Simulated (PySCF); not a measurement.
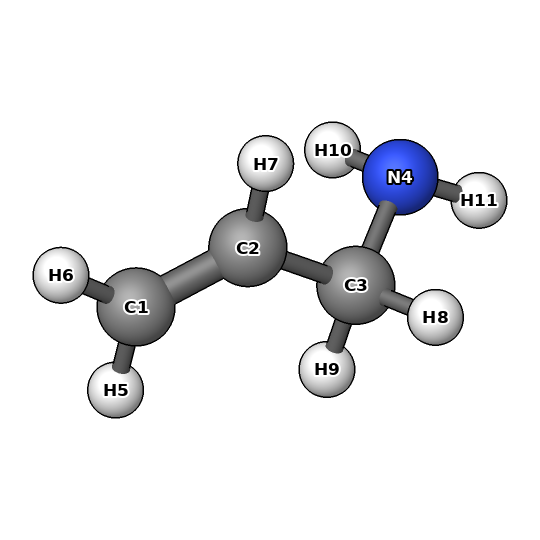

The thickness of each stick grows with its Mayer bond order. The geometry was computed by an optimisation with PBE0-D3(BJ)/def2-SVP. No frequency run is at hand to confirm it as a minimum. Computed with PBE0/pcSseg-1 (PySCF 2.14.0).

List the Mayer bond orders of C1–C2, C1–H5, C1–H6, C2–C3, C2–H7, C3–N4, C3–H8, C3–H9, N4–H10, N4–H11.

```
  bond  Mayer order  length (Å)
 C1–C2         1.97       1.333
 C1–H5         0.95       1.095
 C1–H6         0.95       1.093
 C2–C3         1.03       1.497
 C2–H7         0.95       1.097
 C3–N4         1.01       1.450
 C3–H8         0.94       1.106
 C3–H9         0.95       1.111
N4–H10         0.95       1.018
N4–H11         0.95       1.017
```

Time and hardware: the PBE0/pcSseg-1 NMR shielding run behind this (11 atoms in its input) needed 8.5 s of wall time on one thread of Arm Neoverse V1, with a peak memory of 0.49 GiB. The host was shared with other jobs, which can slow a run.
